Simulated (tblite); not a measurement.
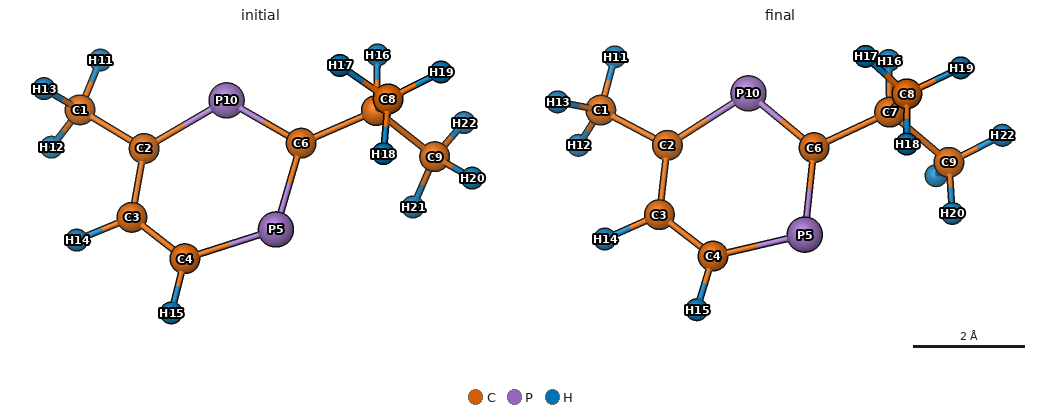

The structure of C8H12P2 before (left) and after (right) a relaxation, at one scale.

The picture is a ball-and-stick view, seen at a tilt.

Theory: GFN2-xTB geometry optimisation, gas phase (tblite 0.8.0). 

> Summarise the run.

The energy falls by 25.4 kcal/mol in 101 geometry steps. The largest move after the best rigid fit is that of H20, 0.99 Å. By element the largest moves are H 0.99 Å, P 0.21 Å, C 0.16 Å. Near-neighbour distances that change, for instance: C7–C9 1.498 → 1.527 Å, C1–H11 1.116 → 1.089 Å, C6–C7 1.490 → 1.517 Å, C7–H16 1.122 → 1.099 Å. Among the angles between lasting bonds that change: P5–C6–P10 110.5° → 129.5°, C4–P5–C6 118.8° → 103.2°, C2–P10–C6 116.6° → 104.9°. Among other motions, torsion angles change about C7–C9 by about 55°.

Cost: the GFN2-xTB geometry optimisation behind this (22 atoms in its input) took 0.85 s (wall time) on one thread of Arm Neoverse V2, with a peak memory of 0.18 GiB. The host was shared with other jobs.
